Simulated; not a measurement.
# SiH4S (SMILES [SiH3]S): the vertical energy of the triplet above the singlet, rung by rung

SiH4S: 6 atoms, total charge 0, spin state singlet. As SMILES, `[SiH3]S`. The coordinates come from a PBE0-D4/def2-TZVP relaxation.

```xyz
6

Si   -0.1698   -0.2634   -0.4360
S     0.9073   -0.0126    1.3928
H    -1.6298   -0.0743   -0.2416
H     0.1086   -1.6583   -0.8525
H     0.2998    0.6812   -1.4811
H     0.5261    1.2633    1.5723
```

Quantity: the vertical energy of the triplet above the singlet, in eV. The values are calculated.

```
           level                    kind  program  value (eV)  less FCI/STO-3G  CPU time (all runs)
    SVWN5/STO-3G                     LDA  unnamed        7.46            -0.20                1.9 s
      PBE/STO-3G                     GGA  unnamed        7.33            -0.33                3.1 s
     PBE0/STO-3G           global hybrid  unnamed        7.46            -0.20                3.2 s
CAM-B3LYP/STO-3G  range-separated hybrid  unnamed        7.46            -0.20                3.6 s
  wB97M-V/STO-3G  range-separated hybrid  unnamed        7.65            -0.01                 47 s
  RPA@PBE/STO-3G                     RPA  unnamed        7.58            -0.08                4.3 s
     CCSD/STO-3G   coupled cluster or CI  unnamed        7.65            -0.01               0.38 s
   CCSDTQ/STO-3G   coupled cluster or CI  unnamed        7.66             0.00                 33 s
      FCI/STO-3G      exact in the basis  unnamed        7.66             0.00                4.7 s
```

FCI/STO-3G is exact within its basis and frozen core, so for wave-function methods in that basis the difference is their error; functionals converge differently with the basis, so for them it is only a difference. The values span 7.33 to 7.66 eV. A triplet this far above the singlet is often a Rydberg-like or dissociative state; sets without diffuse functions put Rydberg states too high. All rows use very small basis sets, so even the best lies far from the true value. CPU times are rough (shared hosts): they show what a rung costs within a factor of a few.

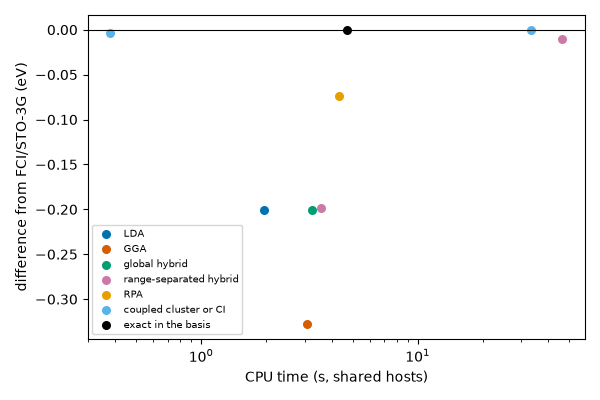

Difference from FCI/STO-3G against processor time, one point a level.

Cost: 18 timed runs behind this (inputs of 6 atoms) took 0.14 to 31 s of wall time each (median 2 s), on one thread of Arm Neoverse V2. Launch command of the longest: `dft run job.yaml --threads 1 --pin off --max-ram 2610MiB --events-out events.jsonl --progress --plain --runs-dir runs`. The machines were shared, so the times are rough. The program was a development build.
